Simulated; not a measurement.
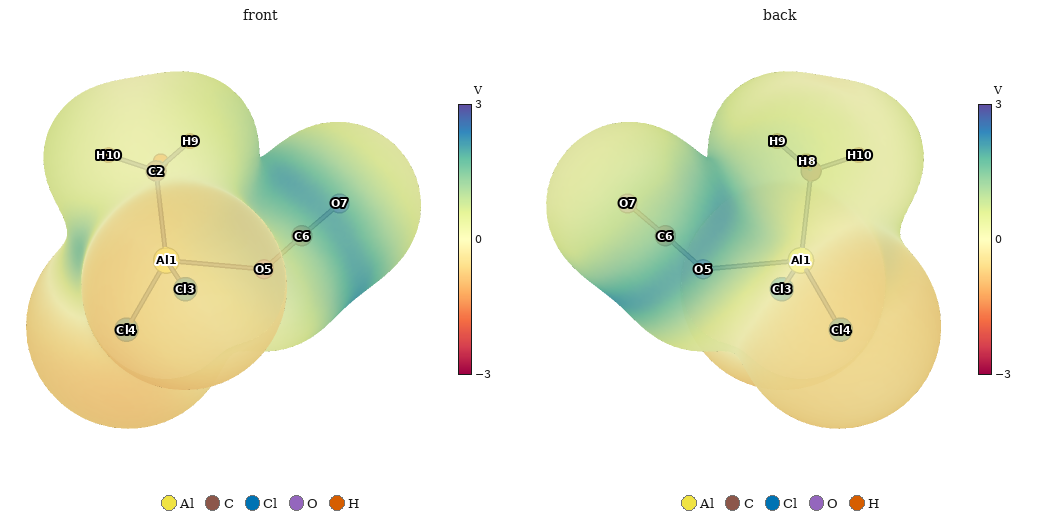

Figure. C2H3AlCl2O2. The molecular electrostatic potential painted on the density surface at 0.001 e/bohr³, seen from the front and from behind; red is negative and blue positive.

The reactant side of a reaction path; geometry: PBE0-D4/def2-TZVP.

The calculation used RKS PBE0-D4/def2-TZVPP.

```
atom    x (Å)    y (Å)    z (Å)
  Al  -0.9072  -0.5076  -0.5597
   C   0.4502  -1.1626   0.6573
  Cl  -0.7167  -0.8538  -2.6270
  Cl  -2.8493  -0.1139   0.1492
   O  -0.2319   1.5715  -0.5955
   C   0.6259   2.1927  -0.1077
   O   1.4623   2.8191   0.3624
   H   0.4003  -0.6723   1.6338
   H   1.4596  -1.0400   0.2544
   H   0.3070  -2.2330   0.8327
```

Question: Where is the surface potential most negative and most positive?

Answer: The most negative region (about −0.8 V) lies over Cl3 and Cl4, the most positive (about +2.1 V) over C6.

Cost: the PBE0-D4/def2-TZVPP run behind this (10 atoms in its input) took 3.4 s of wall time on 8 threads of Arm Neoverse V1. The command was `dft run in.yaml --threads 8 --pin off --events-out ev --progress --plain --max-ram 19148MiB`. The host was shared, and the program was a development build.
